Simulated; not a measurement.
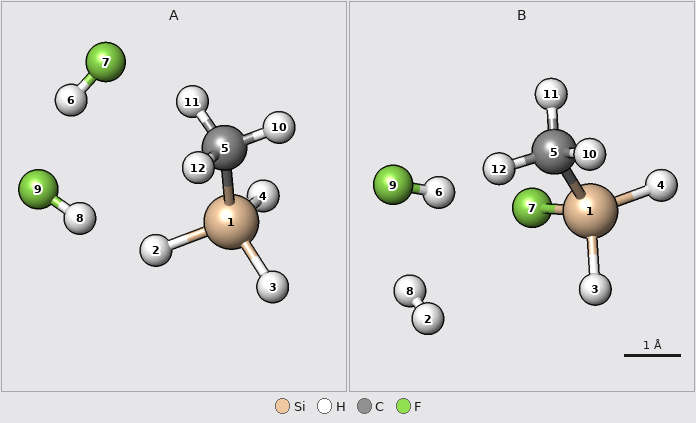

The two relaxed end points of a path for CH8F2Si. The picture is a ball-and-stick view, seen at a tilt.

Method: RKS CAM-B3LYP-D4/def2-mTZVP.

Settings: 7 movable images; climbing image; force threshold 0.05 eV/Å; iteration limit 60.

Start:
```xyz
12

Si   -0.5495   -1.0910   -0.5778
H     0.4187   -1.3701    0.5319
H    -0.4687   -2.2729   -1.4620
H    -1.8867   -1.0320    0.0453
C    -0.0815    0.4918   -1.4417
H     0.4005    1.4308    2.0505
F    -0.1937    1.9871    1.5770
H     1.0275   -0.6135    1.7405
F     1.2970    0.0007    2.4074
H    -0.7634    0.6957   -2.2676
H    -0.1274    1.3331   -0.7518
H     0.9273    0.4402   -1.8519
```

End:
```xyz
12

Si   -1.2987   -0.3057   -0.2763
H     2.0503   -1.8138    0.7341
H    -1.0536   -1.7576   -0.2325
H    -2.6917   -0.0281   -0.6699
C    -0.0582    0.6065   -1.3021
H     0.3295    0.8130    1.9282
F    -1.1608    0.2230    1.2691
H     2.0305   -1.1753    1.1188
F     1.2383    1.0412    1.9984
H    -0.0742    0.2521   -2.3347
H    -0.2629    1.6772   -1.3170
H     0.9516    0.4674   -0.9162
```

What barrier does the band find between them, and by what path?

Answer. The highest point, image 3, lies 32.1 kcal/mol above the start and 57.8 kcal/mol above the end; the end is at −25.6 kcal/mol relative to the start. Breaking: H6–F7 (0.94 → 1.16 at the top → 1.73 Å), H8–F9 (0.95 → 1.27 at the top → 2.51 Å), Si1–H2 (1.50 → 1.69 at the top → 3.81 Å). Forming: H2–H8 (1.55 → 0.91 at the top → 0.75 Å), H6–F9 (1.73 → 1.12 at the top → 0.94 Å), Si1–F7 (3.77 → 1.99 at the top → 1.64 Å). The band converged in 26 iterations, with a climbing image at the top. At the top, the vibrational analysis gives one imaginary mode (1194i cm⁻¹), as a transition state must have.

Energies of the converged images:

| image | path (Å) | E (kcal/mol) |
| --- | --- | --- |
| 0 | 0.00 | 0.0 |
| 1 | 0.81 | 0.4 |
| 2 | 1.61 | 4.7 |
| 3 | 2.42 | 32.1 |
| 4 | 3.24 | 0.7 |
| 5 | 4.05 | -19.9 |
| 6 | 4.87 | -24.8 |
| 7 | 5.69 | -25.4 |
| 8 | 6.50 | -25.6 |

The geometry at the top of the path:

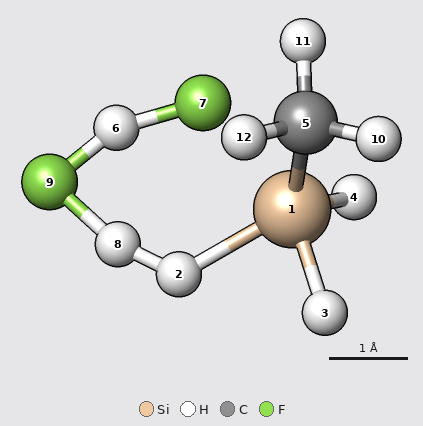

Cost: 7.3 min on 4 threads of Arm Neoverse N1, on a shared host, peak memory 0.27 GiB.
